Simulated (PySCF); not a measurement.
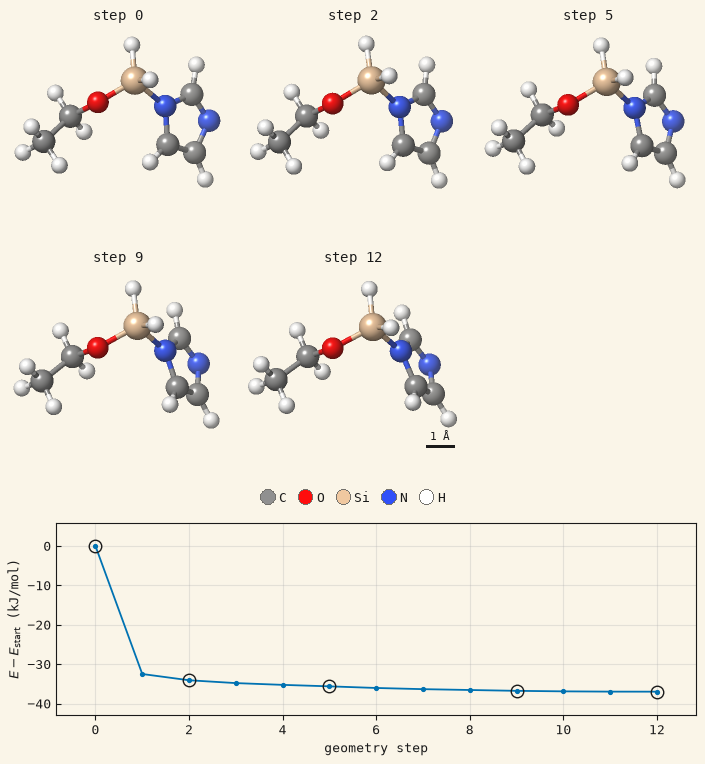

Frames of a relaxation of C$_{5}$H$_{10}$N$_{2}$OSi, marked on the history of the run. Style: ball-and-stick. Shown at a tilt.

The start comes from GFN2-xTB. Its atoms were then displaced at random by about 0.01 Å.

Level of theory: PBE0-D3(BJ)/def2-SVP geometry optimisation, gas phase in PySCF 2.14.0, density-fitted response routines. 

Question: What happens along the run?

Answer: The largest moves after the best rigid fit, 1.19 Å, are those of H atoms. Largest moves by element: H 1.19 Å, C 0.68 Å, N 0.63 Å, Si 0.31 Å, O 0.24 Å. Some distances before and after: O–Si 1.557 → 1.649 Å, C–H 1.052 → 1.100 Å, C–C 1.539 → 1.509 Å, C–C 1.344 → 1.371 Å. Among the angles between lasting bonds that change: C–O–Si 133.8° → 124.9°, O–Si–H 101.5° → 106.2°, Si–N–C 130.8° → 127.2°. Among other motions, torsion angles change about N–Si by about 35°. The energy falls by 37.0 kJ/mol in 12 geometry steps. From step 0 to 2: an H atom moves most (0.21 Å), energy −34.1 kJ/mol. From step 2 to 5: H atoms move most (0.33 Å), energy −1.55 kJ/mol. From step 5 to 9: an H atom moves most (0.41 Å), energy −1.14 kJ/mol. From step 9 to 12: an H atom moves most (0.31 Å), energy −0.21 kJ/mol.

```
step  E − E(0), kJ/mol
   0              0.00
   1            -32.47
   2            -34.06
   3            -34.78
   4            -35.23
   5            -35.60
   6            -36.02
   7            -36.32
   8            -36.53
   9            -36.74
  10            -36.87
  11            -36.94
  12            -36.96
```

The PBE0-D3(BJ)/def2-SVP geometry optimisation behind this (19 atoms in its input) took 7.2 min of wall time on one thread of AMD EPYC, with a peak memory of 0.77 GiB. The host was shared, so the time is rough.
